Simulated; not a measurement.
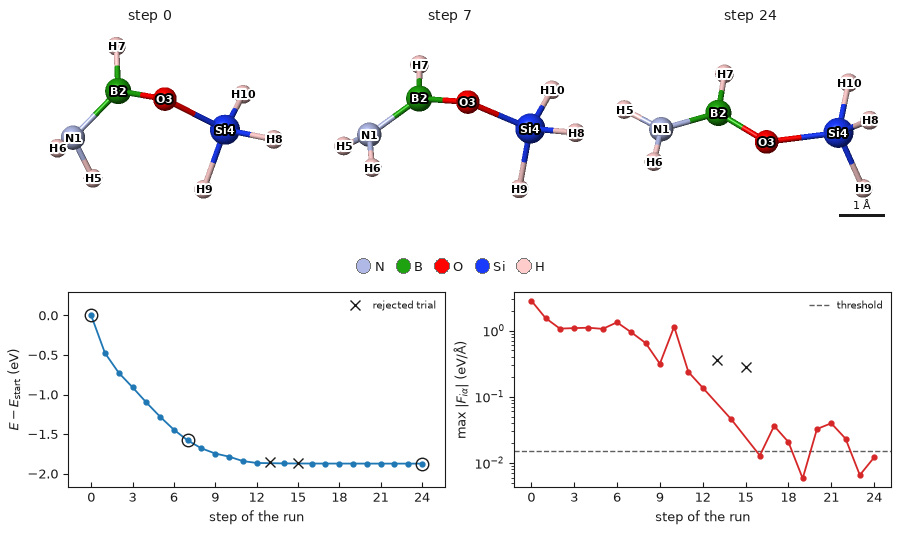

Frames of a relaxation of BSiNH$_{6}$O, marked on the history of the run. A ball-and-stick model, seen at a tilt.

The run was meant to prepare an end point of a later path (inversion) calculation, from a guessed geometry; whether the relaxed structure still is that end point isn't judged here.

Level of theory: RKS PBE0-D4/6-31G*. Set-up: no spin polarisation; force threshold 0.015 eV/Å; at most 40 steps.

What happens along the run?

Over 22 accepted moves (24 points after the start) the energy falls by 1.872 eV. The largest force component goes from 2.8 to 0.012 eV/Å. The line search rejected the trial steps at points 13, 15 of the run, counted from 0. The forces were under the threshold at step 16 (counted from 0), but the run went on from there. The atom that moves furthest after the best rigid fit is H5 (2.22 Å). By element the largest moves are H 2.22 Å, O 1.13 Å, B 0.52 Å, N 0.51 Å, Si 0.31 Å. Near-neighbour distances that change, for instance: N1–H6 1.116 → 1.009 Å, O3–Si4 1.752 → 1.656 Å, Si4–H10 1.397 → 1.491 Å, B2–O3 1.445 → 1.375 Å. Among the angles between lasting bonds that change: B2–O3–Si4 105.9° → 130.0°, B2–N1–H6 107.0° → 122.6°, B2–N1–H5 110.2° → 122.8°. Among other motions, groups turn about B2–O3 by about 85°, O3–Si4 by about 55°. From step 0 to 7: H5 moves most (1.34 Å), energy −1.579 eV. From step 7 to 24: H9 moves most (1.02 Å), energy −0.293 eV.

| step | E − E(0), eV | largest force component, eV/Å | note |
| --- | --- | --- | --- |
| 0 | 0.0000 | 2.8337 |  |
| 1 | -0.4750 | 1.5454 |  |
| 2 | -0.7248 | 1.0710 |  |
| 3 | -0.9075 | 1.0891 |  |
| 4 | -1.0989 | 1.1041 |  |
| 5 | -1.2797 | 1.0609 |  |
| 6 | -1.4435 | 1.3325 |  |
| 7 | -1.5790 | 0.9406 |  |
| 8 | -1.6790 | 0.6498 |  |
| 9 | -1.7445 | 0.3149 |  |
| 10 | -1.7842 | 1.1443 |  |
| 11 | -1.8398 | 0.2364 |  |
| 12 | -1.8638 | 0.1372 |  |
| 13 | -1.8477 | 0.3622 | rejected |
| 14 | -1.8696 | 0.0456 |  |
| 15 | -1.8622 | 0.2767 | rejected |
| 16 | -1.8711 | 0.0129 |  |
| 17 | -1.8716 | 0.0362 |  |
| 18 | -1.8717 | 0.0207 |  |
| 19 | -1.8718 | 0.0058 |  |
| 20 | -1.8720 | 0.0326 |  |
| 21 | -1.8721 | 0.0397 |  |
| 22 | -1.8722 | 0.0233 |  |
| 23 | -1.8722 | 0.0066 |  |
| 24 | -1.8723 | 0.0121 |  |

Run time: the PBE0-D4/6-31G* relaxation behind this (10 atoms in its input) took 93 s on one thread (processor not recorded). Command: `dft run input.yaml --threads 1 --pin off --max-ram 2048MiB --backend cpu --events-out ev --progress --plain --runs-dir out`. The program was a development build.
